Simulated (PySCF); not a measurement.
**C2H6F3O2 (charge −1): NMR shielding calculation**

- system: C2H6F3O2, charge −1
- method: GIAO PBE0/pcSseg-1 NMR shielding, non-relativistic, gas phase (PySCF 2.14.0)

The geometry comes from this level: GFN2-xTB, proton held. Figures and captions count atoms from 1; the log counts them from 0 in places.

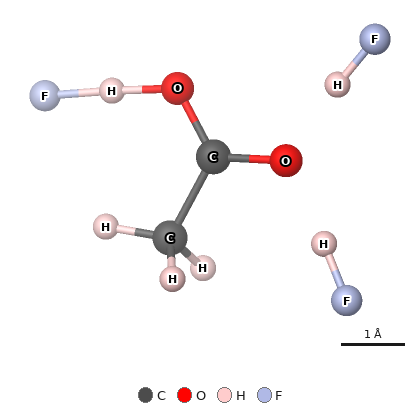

**Figure 1.** The structure as given in the input (ball-and-stick view, seen at a tilt). Bond lengths as drawn: C–C 1.51 Å, C–H 1.09 Å, C–O 1.25 to 1.26 Å, F–H 0.98 to 1.16 Å and H–O 1.13 Å.

Input file:
```
{"job": {"kind": "nmr", "xc": "PBE0", "basis": "pcSseg-1", "pop": false, "iso": false}, "charge": -1, "multiplicity": 1, "parts": [{"atoms": "0-6", "charge": -1, "multiplicity": 1}, {"atoms": "7-8", "charge": 0, "multiplicity": 1}, {"atoms": "9-10", "charge": 0, "multiplicity": 1}, {"atoms": "11-12", "charge": 0, "multiplicity": 1}]}
C     -0.580740     0.669870    -1.395790
C     -0.042930     1.074290    -0.039720
O      0.950120     1.842310    -0.011760
O     -0.585240     0.654710     1.010750
H     -0.975410     1.554800    -1.892770
H     -1.366310    -0.070960    -1.289000
H      0.229940     0.276860    -2.006040
F      1.888360     2.563420    -2.179230
H      1.532740     2.293380    -1.297880
F     -2.367050    -0.750640     0.730660
H     -1.468310    -0.039620     0.894870
F      2.062410     2.708870     2.047440
H      1.589940     2.340260     1.272930
```

The first line tells a small driver script what to run in PySCF; the rest is the geometry in Å.

Command:
```bash
OMP_NUM_THREADS=1 python <driver script> task.json out
```

What the program printed:
```
coarse grid: 11328 points
cycle   1  E = -529.0349843098  dE =  4.494e-01  |g| = 1.257e+00  |ddm| = 2.735e+00
cycle   2  E = -528.8198473188  dE =  2.151e-01  |g| = 1.753e+00  |ddm| = 1.904e+00
cycle   3  E = -529.2875847373  dE = -4.677e-01  |g| = 1.358e-01  |ddm| = 1.196e+00
cycle   4  E = -529.2908526429  dE = -3.268e-03  |g| = 5.418e-02  |ddm| = 1.074e-01
cycle   5  E = -529.2912765576  dE = -4.239e-04  |g| = 2.293e-02  |ddm| = 3.753e-02
cycle   6  E = -529.2913646744  dE = -8.812e-05  |g| = 5.640e-03  |ddm| = 1.609e-02
cycle   7  E = -529.2913692736  dE = -4.599e-06  |g| = 2.099e-03  |ddm| = 3.808e-03
final grid: 111880 points
cycle   8  E = -529.3685769616  dE = -5.283e-05  |g| = 1.247e-02  |ddm| = 2.092e-02
cycle   9  E = -529.3685392295  dE =  3.773e-05  |g| = 1.931e-02  |ddm| = 1.645e-02
cycle  10  E = -529.3686031601  dE = -6.393e-05  |g| = 1.046e-03  |ddm| = 1.006e-02
cycle  11  E = -529.3686033300  dE = -1.699e-07  |g| = 3.559e-04  |ddm| = 7.305e-04
cycle  12  E = -529.3686033462  dE = -1.625e-08  |g| = 2.038e-04  |ddm| = 3.371e-04
cycle  13  E = -529.3686033539  dE = -7.608e-09  |g| = 2.833e-05  |ddm| = 1.268e-04
cycle  14  E = -529.3686033540  dE = -1.025e-10  |g| = 1.143e-05  |ddm| = 2.194e-05
```

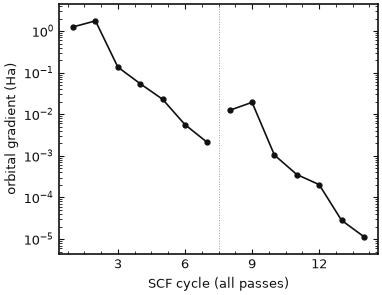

**Figure 2.** Convergence of the self-consistent field: orbital gradient against the SCF cycle. The dotted line marks the change from a coarse to the final integration grid. The first 7 cycles use a coarse grid, the final grid takes over at cycle 8, and the field converges after 14 cycles in all.

```
converged SCF energy = -529.3686033540

GIAO shielding tensors (ppm)
atom      isotropic    diamagn.    paramagn.     s11        s22        s33       span
  0 C      166.437     252.243     -85.806    150.635    159.137    189.540     38.905
  1 C        0.978     247.551    -246.573    -58.067    -28.097     89.098    147.165
  2 O       32.096     400.313    -368.217   -153.647     23.721    226.215    379.862
  3 O       10.306     400.472    -390.165   -201.290      4.086    228.123    429.413
  4 H       30.052      28.373       1.678     26.607     29.201     34.347      7.739
  5 H       28.816      30.103      -1.287     22.723     28.606     35.118     12.395
  6 H       30.010      30.836      -0.826     26.034     29.811     34.185      8.151
  7 F      395.943     472.997     -77.054    342.618    358.069    487.141    144.522
  8 H       18.988      23.901      -4.913      3.621      8.266     45.077     41.455
  9 F      415.241     478.136     -62.895    347.741    369.517    528.466    180.725
 10 H       11.244      21.175      -9.931     -6.201     -0.202     40.135     46.336
 11 F      400.786     471.503     -70.717    342.377    371.154    488.827    146.451
 12 H       20.216      23.973      -3.757      4.977      8.396     47.275     42.299
```

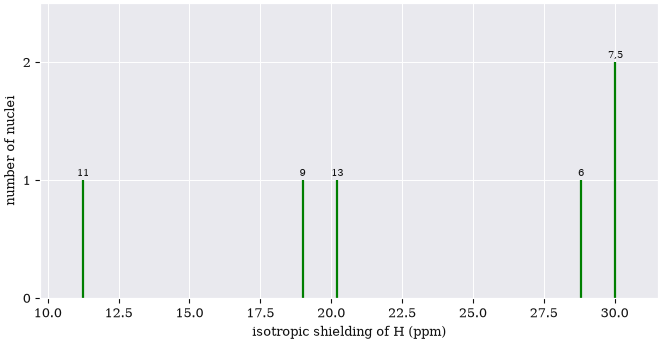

**Figure 3.** Isotropic shieldings of the hydrogen nuclei in this fixed geometry, labelled by atom number; shielding grows to the right, so chemical shift grows to the left. The least shielded is H11 (11.2 ppm), the most shielded H5 (30.1 ppm).

Results in brief:

- outcome: converged
- total energy: −529.368603 hartree
- HOMO: −4.12 eV
- LUMO: 3.90 eV
- isotropic shielding, C: 1.0 to 166.4 ppm
- isotropic shielding, O: 10.3 to 32.1 ppm
- isotropic shielding, H: 11.2 to 30.1 ppm
- isotropic shielding, F: 395.9 to 415.2 ppm
- hardware: 1 CPU thread, shared host
- wall time: 11 s
- peak memory: 0.8 GiB

Hardware: one thread of Intel Xeon 6975P-C. The machine was shared with other jobs.
